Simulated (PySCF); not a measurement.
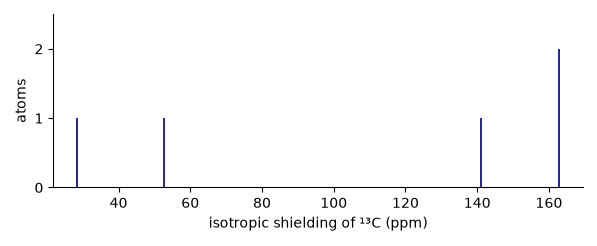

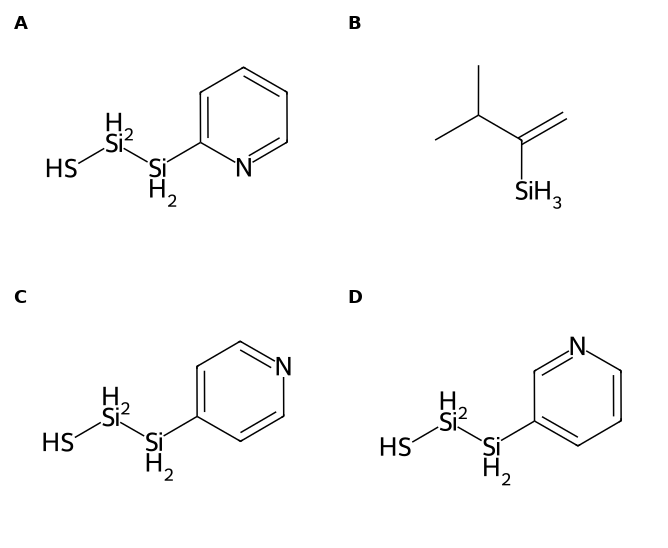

The sticks are computed shieldings of one of the molecules, for one fixed geometry (GFN2-xTB) with near-equal lines merged to their mean. Low shielding means a high chemical shift. Method: GIAO PBE0/pcSseg-1 NMR shielding, non-relativistic, gas phase (PySCF 2.14.0).

**Which molecule gives this pattern?**

B, `C=C([SiH3])C(C)C`. Its 5 C atoms give lines at 28.5, 52.6, 141.1, 162.8 (2 atoms) ppm.

The geometry is semi-empirical. Around Si such bond lengths and angles can be off by a tenth of an ångström or more and by several degrees, and values that hang on the shape move with them.

Timing: 4 timed runs behind this (PBE0/pcSseg-1 NMR shielding; inputs of 18 atoms) needed 54 s to 1.7 min of wall time each, on one thread of Arm Neoverse N1. The hosts were shared with other jobs.
